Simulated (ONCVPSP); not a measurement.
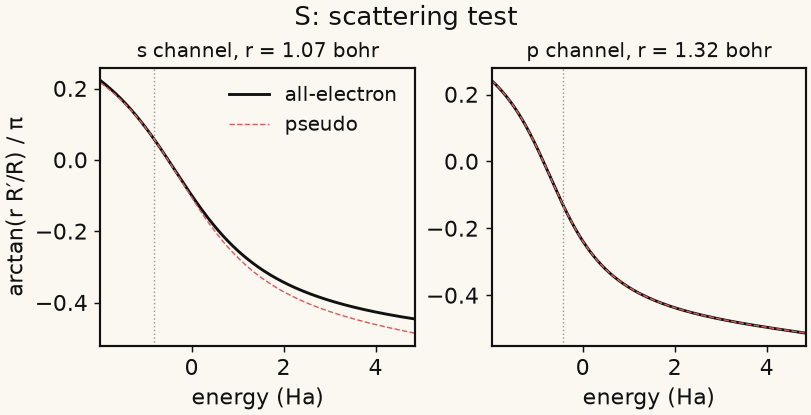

Unwrapped phase arctan(r R′/R) in units of π against energy, all-electron (solid) and pseudo (dashed); the pseudo phase is matched to the all-electron one at the reference energy. Here R(r) is the radial function. The dotted line marks the reference energy of the channel.

Input of ONCVPSP 4.0.1:

```
# ATOM AND REFERENCE CONFIGURATION
# atsym  z   nc   nv     iexc    psfile
  S 16.00    3    2  -116133      upf
#
#   n    l    f
    1    0    2.00
    2    0    2.00
    2    1    6.00
    3    0    2.00
    3    1    3.50
#
# PSEUDOPOTENTIAL AND OPTIMIZATION
# lmax
    1
#
#   l,   rc,      ep,       ncon, nbas, qcut
    0    1.05    0.00    3    7    5.10
    1    1.30    0.00    4    8    6.40
#
# LOCAL POTENTIAL
# lloc, lpopt,  rc(5),   dvloc0
    0    5    1.05    0.00
#
# VANDERBILT-KLEINMAN-BYLANDER PROJECTORs
# l, nproj, debl
    0    0    1.10
    1    3    0.80
#
# MODEL CORE CHARGE
# icmod, fcfact, rcfact
    3    6.00    1.40
#
# LOG DERIVATIVE ANALYSIS
# epsh1, epsh2, depsh
   -2.00    5.00    0.02
#
# OUTPUT GRID
# rlmax, drl
    6.00    0.01
#
# TEST CONFIGURATIONS
# ncnf
    4
# nvcnf
#   n    l    f
    2
    3    0    2.00
    3    1    4.00
#
    2
    3    0    2.00
    3    1    3.00
#
    2
    3    0    2.00
    3    1    2.00
#
    2
    3    0    2.00
    3    1    1.00
#
```

Command:
```bash
oncvpsp.x < S.dat > S.out
```

Functional and relativity: PBEsol, scalar-relativistic.

> Give the range of good agreement (0.05 rad in phase) for each channel.

s: up to about 0.7 Ha; p: over the whole range drawn.

> List the energies at which the logarithmic derivative diverges. (There the phase passes a half-integer multiple of π.)

s: all-electron at no energy in the range, pseudo at no energy in the range; p: all-electron at 4.2 Ha, pseudo at 4.2 Ha.

> Does the potential have spurious states?

The plot shows none: the two phases stay within 0.13 rad of each other in all channels drawn. The separate test gives: GHOST(-) flagged for p at -140.6 eV; no localised positive-energy state flagged (flags above 300 eV left out). The bound ghosts lie below the range of the plot.

The ONCVPSP run behind this needed 2.9 s of wall time on one thread (processor not recorded).
